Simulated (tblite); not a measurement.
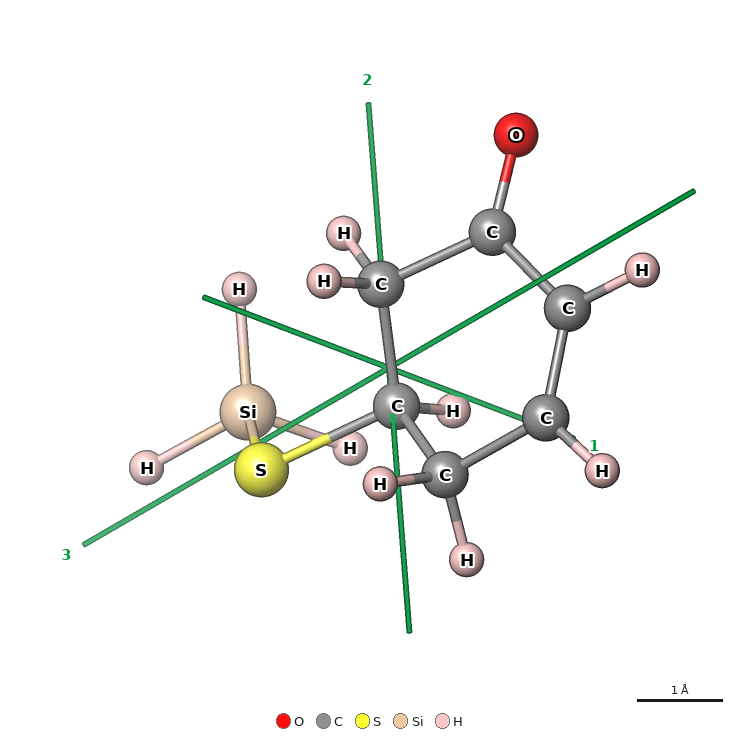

The three principal axes of inertia are drawn and numbered. Depth is shown by fading: the farther an atom, the more it takes the colour of the background. The computed structure is the end point of a GFN2-xTB optimisation. A GFN2-xTB frequency run at this geometry shows a minimum. Masses are those of the most abundant isotopes; constants are for the rigid equilibrium geometry.

> Which line is the a axis (least moment of inertia), which b and which c?

a is line 3, b is line 2, c is line 1; the moments are 240, 727, 900 u Å².

> What kind of rotor is it, and what are its rotational constants in MHz?

An asymmetric top (C1): A = 2106, B = 695, C = 561 MHz. Ray's parameter κ is −0.83, nearer the prolate limit.

Time and hardware: the GFN2-xTB harmonic vibrations run behind this (19 atoms in its input) took 0.87 s of wall time on one thread of Arm Neoverse V1, with a peak memory of 0.18 GiB. The host was shared with other jobs.
